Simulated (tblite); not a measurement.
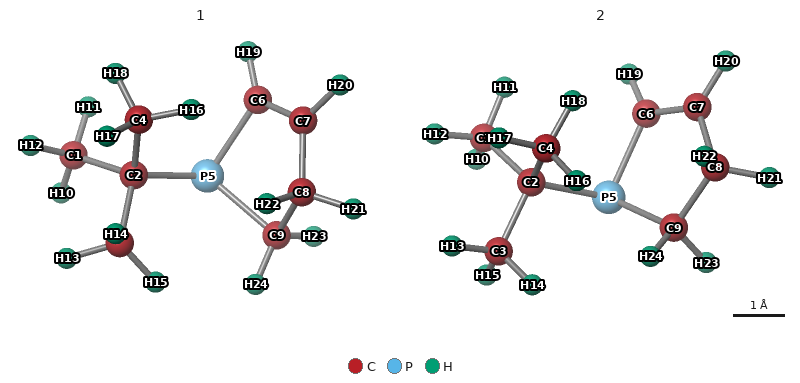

Two geometries of C$_{8}$H$_{15}$P, drawn at one scale. One is the start of a relaxation, the other its converged end. A ball-and-stick model, seen face on.

Computed with GFN2-xTB geometry optimisation, gas phase (tblite). 

Question: Which of the two is the end point?

Answer: Structure 2 is the relaxed one. The energy falls by 30.1 kcal/mol in 181 geometry steps. H15 moves most after the best rigid fit: 1.78 Å. By element the largest moves are H 1.78 Å, C 0.71 Å, P 0.43 Å. Among the contacts that change: C2–P5 1.844 → 1.905 Å, C3–H13 1.141 → 1.089 Å, P5–C6 1.868 → 1.817 Å, C7–C8 1.458 → 1.495 Å. Bond angles that change, for instance: P5–C9–C8 96.6° → 109.6°, C2–P5–C9 113.2° → 103.3°, H23–C9–H24 116.6° → 106.9°. Groups turn about C2–C3 by about 60°, C2–P5 by about 45°, C2–C4 by about 35°.
